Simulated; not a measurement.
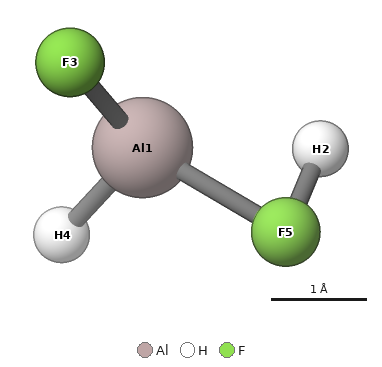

*The structure as given in the input (ball-and-stick view, seen at a tilt; atoms are numbered from 1 in the order of the input). Sticks mark near contacts.*

Bond lengths as drawn: Al–F 1.69 to 1.90 Å, Al–H 1.60 Å and F–H 1.17 Å.

## Molecular dynamics, with input and output: AlH₂F₂ (part 1 of 5)

System: AlH₂F₂, multiplicity 2.
Method: UKS LDA/cc-pVDZ.

It belongs to a series of runs on one base structure; here: dynamics from the highest image of the converged band. Figures and captions count atoms from 1; the log counts them from 0 in places.

The input:
```yaml
crystal:
  periodic: [false, false, false]
  atoms:
    - { symbol: Al, position_ang: [0.109504, -0.213041, 0.260775] }
    - { symbol: H, position_ang: [0.465813, -0.19932, 2.100422] }
    - { symbol: F, position_ang: [0.981361, 0.897801, -0.663844] }
    - { symbol: H, position_ang: [-1.068691, -1.073112, -0.393648] }
    - { symbol: F, position_ang: [-0.375489, 0.587673, 1.911295] }
magnetization:
  spin_polarized: true
  initial_magnetization: 1
basis:
  gaussian: { orbitals: cc-pVDZ }
hamiltonian:
  xc: lda
md:
  timestep: 0.5
  n_steps: 200
  ensemble: nve
  temperature: 300.0
  initial_velocities: maxwell_boltzmann
  seed: 3995
```

Run on 1 thread of Arm Neoverse V1, 24 GiB of memory available, shared host.

Run as:
```bash
dft run input.yaml --threads 1 --pin off --max-ram 2048MiB --backend cpu --events-out ev --progress --plain --runs-dir out
```

Output:
```
Engine: dft, aarch64-unknown-linux-gnu
Functional definition: SPW92
  exchange = slater_x
  correlation = pw_c
641 factors; their error is unknown
mean field evaluation 1: about -11997.0060 eV, gradient 2.9e1 eV
mean field evaluation 2: about -11976.7561 eV, gradient 8.3e1 eV
mean field evaluation 4: about -11999.6455 eV, gradient 6.4e0 eV
mean field evaluation 8: about -11999.7389 eV, gradient 7.7e-2 eV
mean field -11999.73895591 eV, -440.9822729145 hartree, gradient 4.8e-5 eV, S^2 0.750749; 0 other end points of the search recorded, 0 dependent functions left out
the calculation of the forces begins
reference -11999.73899438 eV, -440.9822743282 hartree; 17, 16 occupied and 39, 40 virtual orbitals, 641 factors
md step     0: t =     0.00 fs  T =   300.0 K  F+E_penalty+E_count = -11999.73895591 eV  E_kin = 0.116334 eV  conserved = -11999.62262191 eV  (25 SCF iters)
these checks for a lower state are left out or cut short: starts, cluster_reference, orbital_swaps, neighbouring_geometries, increment
641 factors; their error is unknown
mean field evaluation 16: about -11999.7758 eV, gradient 3.0e-1 eV
mean field -11999.73909522 eV, -440.9822780339 hartree, gradient 1.5e-5 eV, S^2 0.750749; 0 other end points of the search recorded, 0 dependent functions left out
the calculation of the forces begins
reference -11999.73913371 eV, -440.9822794486 hartree; 17, 16 occupied and 39, 40 virtual orbitals, 641 factors
md step     1: t =     0.50 fs  T =   300.4 K  F+E_penalty+E_count = -11999.73909522 eV  E_kin = 0.116476 eV  conserved = -11999.62261930 eV  (30 SCF iters)
[... from here on the SCF iterations and repeated set-up lines of each step are left out, up to the last step ...]
md step     2: t =     1.00 fs  T =   299.9 K  F+E_penalty+E_count = -11999.73890501 eV  E_kin = 0.116290 eV  conserved = -11999.62261483 eV  (30 SCF iters)
md step     3: t =     1.50 fs  T =   298.7 K  F+E_penalty+E_count = -11999.73844839 eV  E_kin = 0.115839 eV  conserved = -11999.62260896 eV  (30 SCF iters)
md step     4: t =     2.00 fs  T =   297.1 K  F+E_penalty+E_count = -11999.73781340 eV  E_kin = 0.115212 eV  conserved = -11999.62260174 eV  (29 SCF iters)
md step     5: t =     2.50 fs  T =   295.3 K  F+E_penalty+E_count = -11999.73710813 eV  E_kin = 0.114514 eV  conserved = -11999.62259378 eV  (30 SCF iters)
md step     6: t =     3.00 fs  T =   293.6 K  F+E_penalty+E_count = -11999.73645327 eV  E_kin = 0.113868 eV  conserved = -11999.62258553 eV  (29 SCF iters)
md step     7: t =     3.50 fs  T =   292.4 K  F+E_penalty+E_count = -11999.73597546 eV  E_kin = 0.113398 eV  conserved = -11999.62257738 eV  (29 SCF iters)
md step     8: t =     4.00 fs  T =   292.0 K  F+E_penalty+E_count = -11999.73580134 eV  E_kin = 0.113232 eV  conserved = -11999.62256964 eV  (29 SCF iters)
md step     9: t =     4.50 fs  T =   292.7 K  F+E_penalty+E_count = -11999.73605290 eV  E_kin = 0.113490 eV  conserved = -11999.62256249 eV  (29 SCF iters)
md step    10: t =     5.00 fs  T =   294.7 K  F+E_penalty+E_count = -11999.73684469 eV  E_kin = 0.114289 eV  conserved = -11999.62255600 eV  (29 SCF iters)
md step    11: t =     5.50 fs  T =   298.4 K  F+E_penalty+E_count = -11999.73828282 eV  E_kin = 0.115733 eV  conserved = -11999.62255015 eV  (29 SCF iters)
md step    12: t =     6.00 fs  T =   304.1 K  F+E_penalty+E_count = -11999.74046547 eV  E_kin = 0.117921 eV  conserved = -11999.62254486 eV  (29 SCF iters)
md step    13: t =     6.50 fs  T =   311.9 K  F+E_penalty+E_count = -11999.74348437 eV  E_kin = 0.120944 eV  conserved = -11999.62254005 eV  (29 SCF iters)
md step    14: t =     7.00 fs  T =   322.1 K  F+E_penalty+E_count = -11999.74742642 eV  E_kin = 0.124891 eV  conserved = -11999.62253566 eV  (29 SCF iters)
md step    15: t =     7.50 fs  T =   334.8 K  F+E_penalty+E_count = -11999.75237471 eV  E_kin = 0.129843 eV  conserved = -11999.62253174 eV  (29 SCF iters)
md step    16: t =     8.00 fs  T =   350.4 K  F+E_penalty+E_count = -11999.75840810 eV  E_kin = 0.135880 eV  conserved = -11999.62252841 eV  (29 SCF iters)
md step    17: t =     8.50 fs  T =   369.0 K  F+E_penalty+E_count = -11999.76559907 eV  E_kin = 0.143073 eV  conserved = -11999.62252604 eV  (26 SCF iters)
md step    18: t =     9.00 fs  T =   390.6 K  F+E_penalty+E_count = -11999.77400925 eV  E_kin = 0.151484 eV  conserved = -11999.62252499 eV  (29 SCF iters)
md step    19: t =     9.50 fs  T =   415.6 K  F+E_penalty+E_count = -11999.78368334 eV  E_kin = 0.161158 eV  conserved = -11999.62252575 eV  (28 SCF iters)
md step    20: t =    10.00 fs  T =   443.8 K  F+E_penalty+E_count = -11999.79464167 eV  E_kin = 0.172113 eV  conserved = -11999.62252882 eV  (28 SCF iters)
md step    21: t =    10.50 fs  T =   475.4 K  F+E_penalty+E_count = -11999.80687219 eV  E_kin = 0.184338 eV  conserved = -11999.62253461 eV  (28 SCF iters)
md step    22: t =    11.00 fs  T =   510.0 K  F+E_penalty+E_count = -11999.82032337 eV  E_kin = 0.197780 eV  conserved = -11999.62254342 eV  (29 SCF iters)
md step    23: t =    11.50 fs  T =   547.6 K  F+E_penalty+E_count = -11999.83489871 eV  E_kin = 0.212343 eV  conserved = -11999.62255535 eV  (29 SCF iters)
md step    24: t =    12.00 fs  T =   587.7 K  F+E_penalty+E_count = -11999.85045449 eV  E_kin = 0.227884 eV  conserved = -11999.62257017 eV  (29 SCF iters)
md step    25: t =    12.50 fs  T =   629.8 K  F+E_penalty+E_count = -11999.86680147 eV  E_kin = 0.244214 eV  conserved = -11999.62258742 eV  (28 SCF iters)
md step    26: t =    13.00 fs  T =   673.3 K  F+E_penalty+E_count = -11999.88371074 eV  E_kin = 0.261104 eV  conserved = -11999.62260631 eV  (28 SCF iters)
md step    27: t =    13.50 fs  T =   717.7 K  F+E_penalty+E_count = -11999.90092330 eV  E_kin = 0.278297 eV  conserved = -11999.62262601 eV  (28 SCF iters)
md step    28: t =    14.00 fs  T =   762.1 K  F+E_penalty+E_count = -11999.91816196 eV  E_kin = 0.295516 eV  conserved = -11999.62264558 eV  (28 SCF iters)
md step    29: t =    14.50 fs  T =   805.8 K  F+E_penalty+E_count = -11999.93514500 eV  E_kin = 0.312481 eV  conserved = -11999.62266404 eV  (28 SCF iters)
md step    30: t =    15.00 fs  T =   848.2 K  F+E_penalty+E_count = -11999.95160088 eV  E_kin = 0.328920 eV  conserved = -11999.62268057 eV  (28 SCF iters)
md step    31: t =    15.50 fs  T =   888.6 K  F+E_penalty+E_count = -11999.96728174 eV  E_kin = 0.344588 eV  conserved = -11999.62269406 eV  (28 SCF iters)
md step    32: t =    16.00 fs  T =   926.5 K  F+E_penalty+E_count = -11999.98197592 eV  E_kin = 0.359272 eV  conserved = -11999.62270431 eV  (28 SCF iters)
md step    33: t =    16.50 fs  T =   961.4 K  F+E_penalty+E_count = -11999.99551495 eV  E_kin = 0.372804 eV  conserved = -11999.62271111 eV  (28 SCF iters)
md step    34: t =    17.00 fs  T =   993.0 K  F+E_penalty+E_count = -12000.00777842 eV  E_kin = 0.385064 eV  conserved = -11999.62271436 eV  (28 SCF iters)
md step    35: t =    17.50 fs  T =  1021.1 K  F+E_penalty+E_count = -12000.01869561 eV  E_kin = 0.395981 eV  conserved = -11999.62271434 eV  (28 SCF iters)
md step    36: t =    18.00 fs  T =  1045.8 K  F+E_penalty+E_count = -12000.02824315 eV  E_kin = 0.405532 eV  conserved = -11999.62271150 eV  (26 SCF iters)
md step    37: t =    18.50 fs  T =  1066.9 K  F+E_penalty+E_count = -12000.03643957 eV  E_kin = 0.413733 eV  conserved = -11999.62270653 eV  (28 SCF iters)
md step    38: t =    19.00 fs  T =  1084.7 K  F+E_penalty+E_count = -12000.04333688 eV  E_kin = 0.420637 eV  conserved = -11999.62269986 eV  (28 SCF iters)
md step    39: t =    19.50 fs  T =  1099.4 K  F+E_penalty+E_count = -12000.04901210 eV  E_kin = 0.426319 eV  conserved = -11999.62269264 eV  (29 SCF iters)
md step    40: t =    20.00 fs  T =  1111.1 K  F+E_penalty+E_count = -12000.05355562 eV  E_kin = 0.430870 eV  conserved = -11999.62268540 eV  (29 SCF iters)
md step    41: t =    20.50 fs  T =  1120.2 K  F+E_penalty+E_count = -12000.05706189 eV  E_kin = 0.434383 eV  conserved = -11999.62267873 eV  (29 SCF iters)
md step    42: t =    21.00 fs  T =  1126.8 K  F+E_penalty+E_count = -12000.05962091 eV  E_kin = 0.436948 eV  conserved = -11999.62267311 eV  (29 SCF iters)
md step    43: t =    21.50 fs  T =  1131.2 K  F+E_penalty+E_count = -12000.06131232 eV  E_kin = 0.438644 eV  conserved = -11999.62266861 eV  (29 SCF iters)
md step    44: t =    22.00 fs  T =  1133.5 K  F+E_penalty+E_count = -12000.06220309 eV  E_kin = 0.439538 eV  conserved = -11999.62266527 eV  (27 SCF iters)
md step    45: t =    22.50 fs  T =  1133.9 K  F+E_penalty+E_count = -12000.06234762 eV  E_kin = 0.439685 eV  conserved = -11999.62266307 eV  (28 SCF iters)
md step    46: t =    23.00 fs  T =  1132.4 K  F+E_penalty+E_count = -12000.06178980 eV  E_kin = 0.439128 eV  conserved = -11999.62266134 eV  (26 SCF iters)
md step    47: t =    23.50 fs  T =  1129.3 K  F+E_penalty+E_count = -12000.06056909 eV  E_kin = 0.437909 eV  conserved = -11999.62265974 eV  (26 SCF iters)
md step    48: t =    24.00 fs  T =  1124.5 K  F+E_penalty+E_count = -12000.05872660 eV  E_kin = 0.436069 eV  conserved = -11999.62265784 eV  (28 SCF iters)
md step    49: t =    24.50 fs  T =  1118.3 K  F+E_penalty+E_count = -12000.05631176 eV  E_kin = 0.433657 eV  conserved = -11999.62265523 eV  (27 SCF iters)
md step    50: t =    25.00 fs  T =  1110.8 K  F+E_penalty+E_count = -12000.05338741 eV  E_kin = 0.430736 eV  conserved = -11999.62265166 eV  (27 SCF iters)
md step    51: t =    25.50 fs  T =  1102.1 K  F+E_penalty+E_count = -12000.05003310 eV  E_kin = 0.427386 eV  conserved = -11999.62264703 eV  (29 SCF iters)
md step    52: t =    26.00 fs  T =  1092.6 K  F+E_penalty+E_count = -12000.04634661 eV  E_kin = 0.423705 eV  conserved = -11999.62264132 eV  (29 SCF iters)
md step    53: t =    26.50 fs  T =  1082.6 K  F+E_penalty+E_count = -12000.04244324 eV  E_kin = 0.419808 eV  conserved = -11999.62263481 eV  (29 SCF iters)
md step    54: t =    27.00 fs  T =  1072.3 K  F+E_penalty+E_count = -12000.03845187 eV  E_kin = 0.415824 eV  conserved = -11999.62262754 eV  (29 SCF iters)
md step    55: t =    27.50 fs  T =  1062.2 K  F+E_penalty+E_count = -12000.03451012 eV  E_kin = 0.411890 eV  conserved = -11999.62262014 eV  (27 SCF iters)
md step    56: t =    28.00 fs  T =  1052.5 K  F+E_penalty+E_count = -12000.03075643 eV  E_kin = 0.408143 eV  conserved = -11999.62261297 eV  (28 SCF iters)
md step    57: t =    28.50 fs  T =  1043.7 K  F+E_penalty+E_count = -12000.02732276 eV  E_kin = 0.404716 eV  conserved = -11999.62260662 eV  (28 SCF iters)
md step    58: t =    29.00 fs  T =  1036.0 K  F+E_penalty+E_count = -12000.02432640 eV  E_kin = 0.401725 eV  conserved = -11999.62260149 eV  (28 SCF iters)
md step    59: t =    29.50 fs  T =  1029.6 K  F+E_penalty+E_count = -12000.02186290 eV  E_kin = 0.399265 eV  conserved = -11999.62259791 eV  (28 SCF iters)
md step    60: t =    30.00 fs  T =  1024.8 K  F+E_penalty+E_count = -12000.02000006 eV  E_kin = 0.397404 eV  conserved = -11999.62259623 eV  (29 SCF iters)
md step    61: t =    30.50 fs  T =  1021.7 K  F+E_penalty+E_count = -12000.01877323 eV  E_kin = 0.396177 eV  conserved = -11999.62259659 eV  (29 SCF iters)
md step    62: t =    31.00 fs  T =  1020.1 K  F+E_penalty+E_count = -12000.01818287 eV  E_kin = 0.395584 eV  conserved = -11999.62259899 eV  (27 SCF iters)
md step    63: t =    31.50 fs  T =  1020.1 K  F+E_penalty+E_count = -12000.01819432 eV  E_kin = 0.395591 eV  conserved = -11999.62260337 eV  (28 SCF iters)
md step    64: t =    32.00 fs  T =  1021.5 K  F+E_penalty+E_count = -12000.01873973 eV  E_kin = 0.396130 eV  conserved = -11999.62260942 eV  (28 SCF iters)
md step    65: t =    32.50 fs  T =  1024.0 K  F+E_penalty+E_count = -12000.01972284 eV  E_kin = 0.397106 eV  conserved = -11999.62261676 eV  (27 SCF iters)
md step    66: t =    33.00 fs  T =  1027.4 K  F+E_penalty+E_count = -12000.02102541 eV  E_kin = 0.398401 eV  conserved = -11999.62262489 eV  (28 SCF iters)
md step    67: t =    33.50 fs  T =  1031.2 K  F+E_penalty+E_count = -12000.02251516 eV  E_kin = 0.399882 eV  conserved = -11999.62263327 eV  (28 SCF iters)
md step    68: t =    34.00 fs  T =  1035.2 K  F+E_penalty+E_count = -12000.02405442 eV  E_kin = 0.401413 eV  conserved = -11999.62264127 eV  (27 SCF iters)
md step    69: t =    34.50 fs  T =  1038.9 K  F+E_penalty+E_count = -12000.02550950 eV  E_kin = 0.402861 eV  conserved = -11999.62264858 eV  (28 SCF iters)
md step    70: t =    35.00 fs  T =  1042.1 K  F+E_penalty+E_count = -12000.02675838 eV  E_kin = 0.404104 eV  conserved = -11999.62265466 eV  (28 SCF iters)
md step    71: t =    35.50 fs  T =  1044.5 K  F+E_penalty+E_count = -12000.02769800 eV  E_kin = 0.405039 eV  conserved = -11999.62265924 eV  (28 SCF iters)
md step    72: t =    36.00 fs  T =  1045.9 K  F+E_penalty+E_count = -12000.02824892 eV  E_kin = 0.405587 eV  conserved = -11999.62266219 eV  (27 SCF iters)
md step    73: t =    36.50 fs  T =  1046.2 K  F+E_penalty+E_count = -12000.02835743 eV  E_kin = 0.405694 eV  conserved = -11999.62266354 eV  (28 SCF iters)
md step    74: t =    37.00 fs  T =  1045.3 K  F+E_penalty+E_count = -12000.02799509 eV  E_kin = 0.405331 eV  conserved = -11999.62266373 eV  (28 SCF iters)
md step    75: t =    37.50 fs  T =  1043.1 K  F+E_penalty+E_count = -12000.02715474 eV  E_kin = 0.404492 eV  conserved = -11999.62266261 eV  (26 SCF iters)
md step    76: t =    38.00 fs  T =  1039.7 K  F+E_penalty+E_count = -12000.02584694 eV  E_kin = 0.403186 eV  conserved = -11999.62266094 eV  (27 SCF iters)
md step    77: t =    38.50 fs  T =  1035.2 K  F+E_penalty+E_count = -12000.02409280 eV  E_kin = 0.401434 eV  conserved = -11999.62265899 eV  (29 SCF iters)
md step    78: t =    39.00 fs  T =  1029.6 K  F+E_penalty+E_count = -12000.02191867 eV  E_kin = 0.399262 eV  conserved = -11999.62265707 eV  (28 SCF iters)
md step    79: t =    39.50 fs  T =  1023.0 K  F+E_penalty+E_count = -12000.01935136 eV  E_kin = 0.396696 eV  conserved = -11999.62265536 eV  (28 SCF iters)
md step    80: t =    40.00 fs  T =  1015.4 K  F+E_penalty+E_count = -12000.01641526 eV  E_kin = 0.393761 eV  conserved = -11999.62265390 eV  (28 SCF iters)
md step    81: t =    40.50 fs  T =  1007.0 K  F+E_penalty+E_count = -12000.01313160 eV  E_kin = 0.390479 eV  conserved = -11999.62265238 eV  (28 SCF iters)
md step    82: t =    41.00 fs  T =   997.7 K  F+E_penalty+E_count = -12000.00952088 eV  E_kin = 0.386870 eV  conserved = -11999.62265097 eV  (27 SCF iters)
md step    83: t =    41.50 fs  T =   987.6 K  F+E_penalty+E_count = -12000.00560521 eV  E_kin = 0.382956 eV  conserved = -11999.62264918 eV  (27 SCF iters)
md step    84: t =    42.00 fs  T =   976.8 K  F+E_penalty+E_count = -12000.00141371 eV  E_kin = 0.378767 eV  conserved = -11999.62264669 eV  (27 SCF iters)
md step    85: t =    42.50 fs  T =   965.4 K  F+E_penalty+E_count = -11999.99698703 eV  E_kin = 0.374344 eV  conserved = -11999.62264327 eV  (27 SCF iters)
md step    86: t =    43.00 fs  T =   953.5 K  F+E_penalty+E_count = -11999.99238091 eV  E_kin = 0.369742 eV  conserved = -11999.62263878 eV  (27 SCF iters)
md step    87: t =    43.50 fs  T =   941.3 K  F+E_penalty+E_count = -11999.98766824 eV  E_kin = 0.365035 eV  conserved = -11999.62263326 eV  (26 SCF iters)
md step    88: t =    44.00 fs  T =   929.2 K  F+E_penalty+E_count = -11999.98293874 eV  E_kin = 0.360312 eV  conserved = -11999.62262684 eV  (27 SCF iters)
md step    89: t =    44.50 fs  T =   917.2 K  F+E_penalty+E_count = -11999.97829667 eV  E_kin = 0.355677 eV  conserved = -11999.62261994 eV  (27 SCF iters)
md step    90: t =    45.00 fs  T =   905.8 K  F+E_penalty+E_count = -11999.97385575 eV  E_kin = 0.351243 eV  conserved = -11999.62261268 eV  (28 SCF iters)
md step    91: t =    45.50 fs  T =   895.2 K  F+E_penalty+E_count = -11999.96973394 eV  E_kin = 0.347128 eV  conserved = -11999.62260563 eV  (28 SCF iters)
md step    92: t =    46.00 fs  T =   885.7 K  F+E_penalty+E_count = -11999.96604590 eV  E_kin = 0.343447 eV  conserved = -11999.62259924 eV  (28 SCF iters)
md step    93: t =    46.50 fs  T =   877.6 K  F+E_penalty+E_count = -11999.96289602 eV  E_kin = 0.340302 eV  conserved = -11999.62259402 eV  (28 SCF iters)
md step    94: t =    47.00 fs  T =   871.1 K  F+E_penalty+E_count = -11999.96037113 eV  E_kin = 0.337781 eV  conserved = -11999.62259017 eV  (26 SCF iters)
md step    95: t =    47.50 fs  T =   866.3 K  F+E_penalty+E_count = -11999.95853519 eV  E_kin = 0.335947 eV  conserved = -11999.62258804 eV  (28 SCF iters)
md step    96: t =    48.00 fs  T =   863.5 K  F+E_penalty+E_count = -11999.95742456 eV  E_kin = 0.334837 eV  conserved = -11999.62258782 eV  (28 SCF iters)
md step    97: t =    48.50 fs  T =   862.5 K  F+E_penalty+E_count = -11999.95704539 eV  E_kin = 0.334456 eV  conserved = -11999.62258948 eV  (28 SCF iters)
md step    98: t =    49.00 fs  T =   863.3 K  F+E_penalty+E_count = -11999.95737328 eV  E_kin = 0.334780 eV  conserved = -11999.62259294 eV  (28 SCF iters)
md step    99: t =    49.50 fs  T =   865.8 K  F+E_penalty+E_count = -11999.95835458 eV  E_kin = 0.335757 eV  conserved = -11999.62259800 eV  (28 SCF iters)
md step   100: t =    50.00 fs  T =   869.8 K  F+E_penalty+E_count = -11999.95990970 eV  E_kin = 0.337305 eV  conserved = -11999.62260436 eV  (28 SCF iters)
md step   101: t =    50.50 fs  T =   875.0 K  F+E_penalty+E_count = -11999.96193805 eV  E_kin = 0.339326 eV  conserved = -11999.62261162 eV  (28 SCF iters)
md step   102: t =    51.00 fs  T =   881.2 K  F+E_penalty+E_count = -11999.96432404 eV  E_kin = 0.341705 eV  conserved = -11999.62261936 eV  (28 SCF iters)
md step   103: t =    51.50 fs  T =   887.9 K  F+E_penalty+E_count = -11999.96694411 eV  E_kin = 0.344317 eV  conserved = -11999.62262718 eV  (28 SCF iters)
md step   104: t =    52.00 fs  T =   894.9 K  F+E_penalty+E_count = -11999.96967362 eV  E_kin = 0.347039 eV  conserved = -11999.62263453 eV  (28 SCF iters)
md step   105: t =    52.50 fs  T =   901.9 K  F+E_penalty+E_count = -11999.97239409 eV  E_kin = 0.349753 eV  conserved = -11999.62264111 eV  (28 SCF iters)
md step   106: t =    53.00 fs  T =   908.6 K  F+E_penalty+E_count = -11999.97499882 eV  E_kin = 0.352352 eV  conserved = -11999.62264662 eV  (28 SCF iters)
md step   107: t =    53.50 fs  T =   914.8 K  F+E_penalty+E_count = -11999.97739719 eV  E_kin = 0.354746 eV  conserved = -11999.62265087 eV  (28 SCF iters)
md step   108: t =    54.00 fs  T =   920.3 K  F+E_penalty+E_count = -11999.97951723 eV  E_kin = 0.356863 eV  conserved = -11999.62265406 eV  (28 SCF iters)
md step   109: t =    54.50 fs  T =   924.9 K  F+E_penalty+E_count = -11999.98130519 eV  E_kin = 0.358649 eV  conserved = -11999.62265623 eV  (28 SCF iters)
md step   110: t =    55.00 fs  T =   928.5 K  F+E_penalty+E_count = -11999.98272386 eV  E_kin = 0.360066 eV  conserved = -11999.62265759 eV  (26 SCF iters)
md step   111: t =    55.50 fs  T =   931.2 K  F+E_penalty+E_count = -11999.98374877 eV  E_kin = 0.361090 eV  conserved = -11999.62265834 eV  (26 SCF iters)
md step   112: t =    56.00 fs  T =   932.8 K  F+E_penalty+E_count = -11999.98436367 eV  E_kin = 0.361705 eV  conserved = -11999.62265914 eV  (26 SCF iters)
md step   113: t =    56.50 fs  T =   933.2 K  F+E_penalty+E_count = -11999.98455419 eV  E_kin = 0.361894 eV  conserved = -11999.62266021 eV  (26 SCF iters)
md step   114: t =    57.00 fs  T =   932.6 K  F+E_penalty+E_count = -11999.98430327 eV  E_kin = 0.361642 eV  conserved = -11999.62266173 eV  (26 SCF iters)
```

The LDA/cc-pVDZ dynamics run behind this (5 atoms in its input) took 3 min of wall time on one thread of Arm Neoverse V1. The machine was shared with other jobs. The program was a development build.
